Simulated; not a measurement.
# Atomic calculation for Cm⁺

System: the Cm⁺ ion in the configuration [Rn] 5f8 7s1.
Method: scalar-relativistic Kohn-Sham, PBE, spin-unpolarised, spherical densities, finite nucleus (the in-house radial solver).

## Input
```
Z 96
configuration [Rn] 5f8 7s1
relativity scalar-relativistic
functional pbe,pbe
spin unpolarised
nucleus finite rms 5.8153 fm
c 137.035999084
```

Energies in input and log are in hartree, lengths in bohr (the nuclear radius in fm).

Hardware: 1 CPU thread, shared host.

## Log
```
1s      1   2.0000       -4729.79350115
2s      1   2.0000        -899.30496521
2p      1   6.0000        -735.99911418
3s      1   2.0000        -230.32339174
3p      1   6.0000        -185.42904552
3d      1  10.0000        -148.89215788
4s      1   2.0000         -60.28015812
4p      1   6.0000         -45.63370680
4d      1  10.0000         -31.73724088
4f      1  14.0000         -17.33226215
5s      1   2.0000         -13.77263728
5p      1   6.0000          -9.14888480
5d      1  10.0000          -4.50937303
5f      1   8.0000          -0.34839471
6s      1   2.0000          -2.16541866
6p      1   6.0000          -1.09413815
7s      1   1.0000          -0.33531634
Etot -31199.127220341208
Ekin 37332.337953495306
Encl -79546.24571568705
Eh 11524.56414007982
Exc -509.7835982292805
err 1.530885506404416e-08
it 15
```

## Orbitals

| orbital | occupation | energy (eV) | ⟨r⟩ (bohr) | outer maximum (bohr) |
| --- | --- | --- | --- | --- |
| 1s | 2 | −128704.2 | 0.01280 | 0.00751 |
| 2s | 2 | −24471.3 | 0.05371 | 0.0452 |
| 2p | 6 | −20027.6 | 0.05065 | 0.0391 |
| 3s | 2 | −6267.4 | 0.1387 | 0.128 |
| 3p | 6 | −5045.8 | 0.1439 | 0.132 |
| 3d | 10 | −4051.6 | 0.1312 | 0.108 |
| 4s | 2 | −1640.3 | 0.2989 | 0.285 |
| 4p | 6 | −1241.8 | 0.3237 | 0.307 |
| 4d | 10 | −863.614 | 0.3351 | 0.309 |
| 4f | 14 | −471.635 | 0.3275 | 0.266 |
| 5s | 2 | −374.773 | 0.6136 | 0.585 |
| 5p | 6 | −248.954 | 0.6928 | 0.652 |
| 5d | 10 | −122.706 | 0.8063 | 0.732 |
| 6s | 2 | −58.924 | 1.358 | 1.24 |
| 6p | 6 | −29.773 | 1.710 | 1.50 |
| 5f | 8 | −9.480 | 1.287 | 0.925 |
| 7s | 1 | −9.124 | 3.677 | 3.20 |

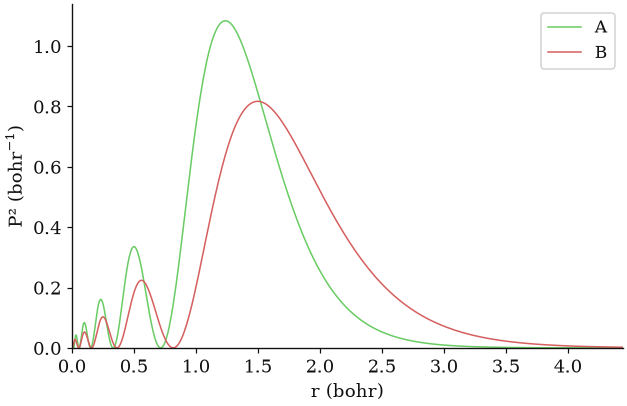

Fig. 1: The radial probability densities P² of 6p and 6s. A is 6s; B is 6p. 6s: outer maximum at 1.24 bohr, ⟨r⟩ = 1.36 bohr, 5 nodes, eigenvalue −58.9 eV; 6p: outer maximum at 1.50 bohr, ⟨r⟩ = 1.71 bohr, 4 nodes, eigenvalue −29.8 eV. The innermost lobes are too small to be seen at this scale.

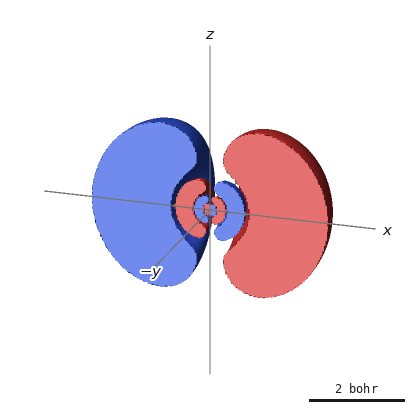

Fig. 2: One occupied orbital is shown. The surface of constant |ψ| that holds about 85 % of the electron is drawn, red where ψ is positive and blue where it is negative, with the half in front of the xz plane cut away and the cut face painted. The radial function comes from the spherical calculation and is multiplied by a real spherical harmonic; the overall sign is chosen so that the largest lobe of P(r) is positive; at the scalar-relativistic level it is the large component. It is 6p(x). It has the nodal plane yz and 4 radial nodes, at r = 0.0562, 0.159, 0.365 and 0.818 bohr; only the outer 3 can be made out at this scale. The outermost maximum of P² lies at 1.50 bohr, ⟨r⟩ = 1.71 bohr, 90 % of the charge lies within 2.48 bohr, and the eigenvalue is −29.8 eV, with 6 electrons in the shell.

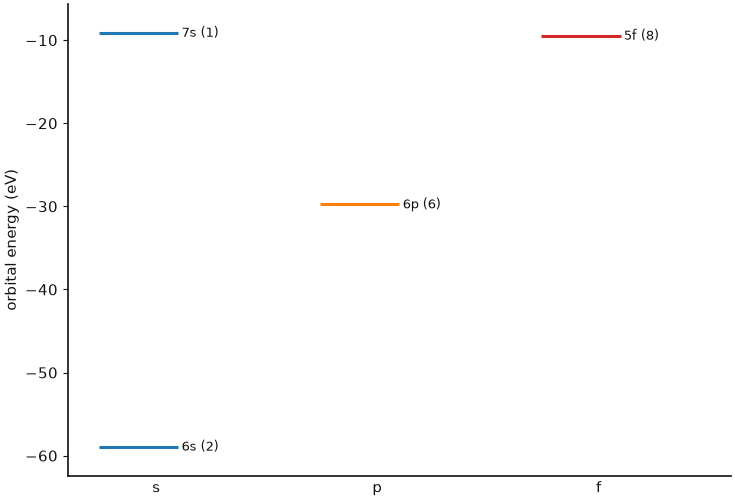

Fig. 3: The outer levels are drawn (occupations in brackets). The highest occupied level is 7s at −9.12 eV. The highest 3 occupied levels, from the top down, are 7s (−9.12 eV), 5f (−9.48 eV), 6p (−29.8 eV).

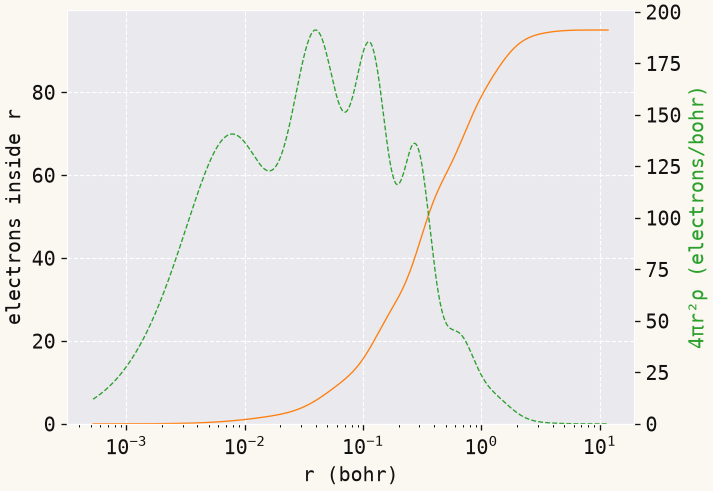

Fig. 4: The number of electrons inside radius r (solid) and the radial density 4πr²ρ (dashed). The count levels off at 95 electrons. Half of them lie within 0.331 bohr, 90 % within 1.37 bohr and 99 % within 3.12 bohr. The radial density has minima at 0.0161, 0.0702 and 0.195 bohr, where the count stands at 1.8, 10.8 and 30.1; these part the shells that the density resolves.

## Key numbers

| quantity | value |
| --- | --- |
| outcome | converged |
| total energy | −31199.1272 hartree |
| kinetic energy | 37332.3380 hartree |
| electron–nucleus energy | −79546.2457 hartree |
| Hartree energy | 11524.5641 hartree |
| exchange–correlation energy | −509.783598 hartree |
| radius at density 0.001 e/bohr³ | 4.49 bohr |
| SCF iterations | 15 |

Run time: the run behind this took 0.29 s on one thread (processor not recorded).
